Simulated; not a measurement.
Consider Nb wire along [111], 24 atoms a period.

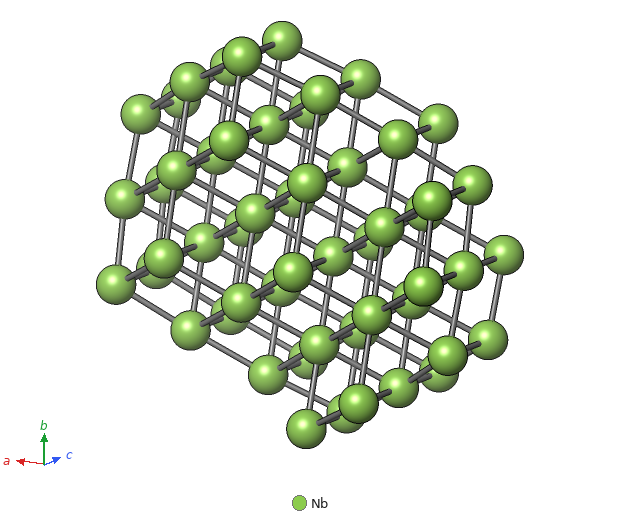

The structure (niobium green). 1×1×2 cells are drawn. Some periodic images of atoms are drawn too.

The cell holds 24 atoms: 24 Nb. Its edges and angles: a = 18.503 Å, b = 18.962 Å, c = 2.732 Å, α = 90.0°, β = 90.0°, γ = 90.0°. Vacuum lies along a and b. The structure's axis is c.

```xyz
24
Lattice="18.5030 0.0000 0.0000 0.0000 18.9620 0.0000 0.0000 0.0000 2.7325" Properties=species:S:1:pos:R:3
Nb    3.3802    8.8098    0.0242
Nb    5.7119   12.8744    2.6763
Nb    8.0836    8.8101    0.0053
Nb   10.4149   12.8649    0.0278
Nb    3.4993   11.4301    0.8472
Nb    5.7400    7.4631    0.9512
Nb    8.0578    3.5374    0.8542
Nb    8.0568   11.5479    0.9097
Nb   10.4458    7.4141    0.9120
Nb   10.4448   15.4246    0.9674
Nb   12.7626   11.4989    0.8704
Nb   15.0033    7.5319    0.9745
Nb    3.5154    6.1804    1.9284
Nb    5.7321   10.1756    1.7906
Nb    8.0877    6.0971    1.7938
Nb    8.0890   14.2379    1.8723
Nb   10.4190   10.1519    1.8164
Nb   12.7907    6.0876    1.8778
Nb   12.7732   14.2120    1.7949
Nb   15.1224   10.1522    1.7975
Nb    5.7294    4.7500    0.0268
Nb   10.4136    4.7241    2.6818
Nb   12.7705    8.7864    0.0310
Nb   14.9873   12.7816    2.6257
```

Computed with an electronic-structure code: DFT PBE, plane waves, PAW; bands of a perfect wire; PAW set soft_1. Settings: cutoff 420 eV, 1×1×30 k-mesh, Fermi-Dirac occupations, smearing width 0.05 eV, PAW set soft 1.

Give the electronic bands at this level of theory.

An even count of 312 valence electrons could fill 156 bands, but bands overlap in energy here, so the system is a metal. Of the bands kept, 14 cross the Fermi level on this path.

The electronic bands at the labelled points (eV, zero at the Fermi level; # counts the bands kept):

```csv
point,#45,#46,#47,#48,#49,#50,#51,#52
Γ,-0.42,-0.38,-0.32,-0.24,-0.16,-0.12,-0.03,0.01
Z,0.42,0.47,0.50,0.59,0.64,0.78,0.79,0.82
```

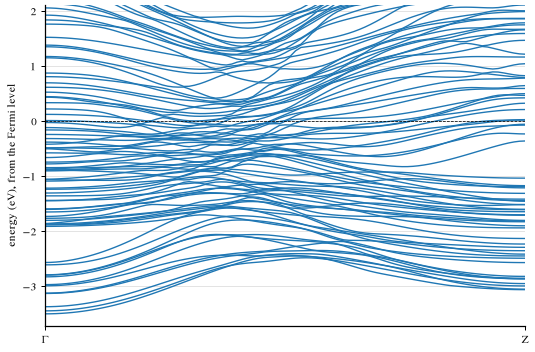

Electronic bands along the path.

Run time: 5.5 min on 4 threads of Arm Neoverse V2, shared host (SCF, bands and DOS, PBE, Nb, 24 atoms, k-mesh 1×1×30, cutoff 420 eV).

[Logs are printed without paths, hosts, clocks, repeated set-up lines and the standing remarks that a program may print on its own settings, such as how far it seeks lower states.]

[Hosts, paths, dates, database ids (printed as entryN), source tags and the programs' standing remarks are cut or masked in the printed files.]
